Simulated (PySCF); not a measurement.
```xyz
11

N     1.1998    0.5341    0.9564
C     0.2235    0.5760   -0.0924
C    -1.1203   -0.0216    0.1362
C    -0.1939   -0.6362   -0.8780
H     0.9956   -0.2111    1.6096
H     2.1255    0.3648    0.5822
H     0.2356    1.5133   -0.6399
H    -1.9952    0.5135   -0.2097
H    -1.2699   -0.5608    1.0651
H    -0.4302   -0.5264   -1.9296
H     0.2716   -1.5791   -0.6153
```

Geometry: PBE0-D3(BJ)/def2-TZVP.

Method: PBE0/pcSseg-2, SCF density, gas phase, non-relativistic (PySCF).

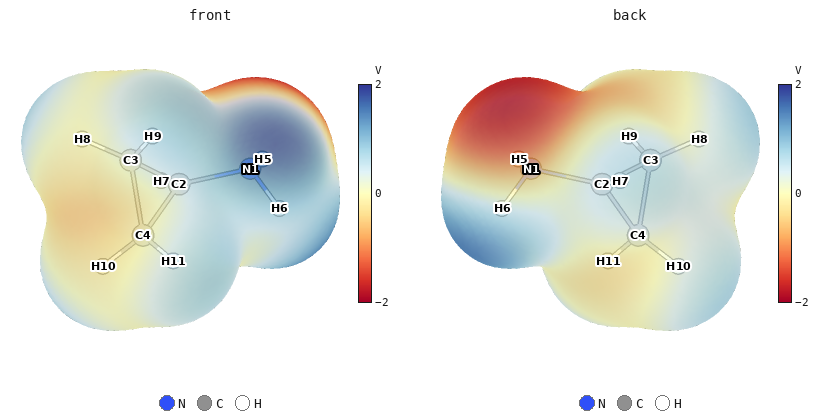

C$_{3}$H$_{7}$N (Cyclopropylamine). The electrostatic potential painted on the density surface at 0.002 e/bohr³, seen from the front and from behind; red is negative and blue positive.

> Where is the surface potential most negative and most positive?

The most negative region (about −1.8 V) lies over N1, the most positive (about +1.6 V) over H5 and H6. N1 is a likely acceptor of a hydrogen bond.

> What dipole moment does the calculation give?

Its dipole moment is 1.18 D.

Cost: the PBE0/pcSseg-2 NMR shielding run behind this (11 atoms in its input) took 21 s on one thread of Intel Xeon Platinum 8488C, with a peak memory of 1 GiB. The host was shared with other jobs, which can slow a run.
